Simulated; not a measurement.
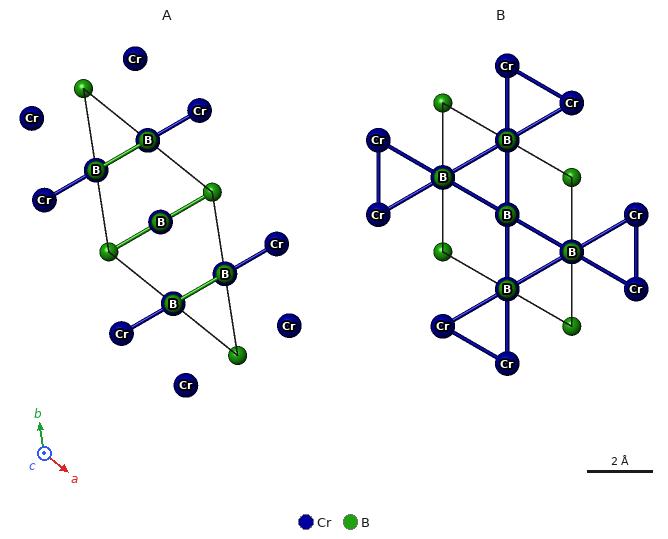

Two geometries of crystalline Cr₃B₄ (a generated structure, set up in P6/mmm) (coarse preliminary run), drawn at one scale. One is the start of a relaxation, the other its converged end. The picture is a ball-and-stick view of the cell of the calculation, seen along the c axis.

Theory: DFT PBE, scalar-relativistic, plane waves, PAW. Settings: plane-wave cutoff 420 eV; k-point mesh 6 × 6 × 4; occupations gaussian; smearing width 0.1 eV; collinear spin; cell and atoms relaxed; force threshold 0.04 eV/Å; at most 70 steps.

> Which geometry has the lower energy?

Structure A is the relaxed one. The atoms keep their places relative to the cell (all moves are under 0.005 Å). Cell: a = b 4.608 → 5.116 Å (+11.0 %), c 4.200 → 4.177 Å (−0.5 %), γ 120.0° → 137.6°. Volume −4.6 %. Among the contacts that change: Cr–Cr 2.304 → 1.848 Å, B–B 2.304 → 1.848 Å, Cr–Cr 2.304 → 2.558 Å, B–Cr 2.100 → 2.089 Å. New bonds form, among them: B–B (2.30 → 1.85 Å). The space group (tolerance 0.01 Å) goes from P6/mmm (No. 191) to Cmmm (No. 65). Over 15 accepted moves (19 points after the start) the energy falls by 142 meV per atom. All forces vanish by symmetry, so only the cell relaxes. Pressure: −10.83 GPa at the start and 0.04 GPa at the end. The line search rejected the trial steps at points 13, 17 of the run. The SCF was repeated twice at an unchanged geometry on a basis and grid sized afresh for the cell, which shifted the energy by 7.1 meV per atom at most. The program noted that the starting moments weren't kept. The run may lie on a higher electronic state than the lowest, so the end point isn't shown to be the ground-state structure.

Limits of the set-up: the k-point mesh is coarse for a cell with partly filled bands.

Time and hardware: a run of the PBE cell relaxation behind this (7 atoms in its input) needed 4.6 min (wall time) on one thread of Intel Xeon 6975P-C (Granite Rapids), with a peak memory of 0.55 GiB. The command was `dft run input.yaml --threads 1 --pin off --max-ram 2560MiB --backend cpu --events-out ev --progress --plain --runs-dir out`. The host was shared, and the program was a development build.
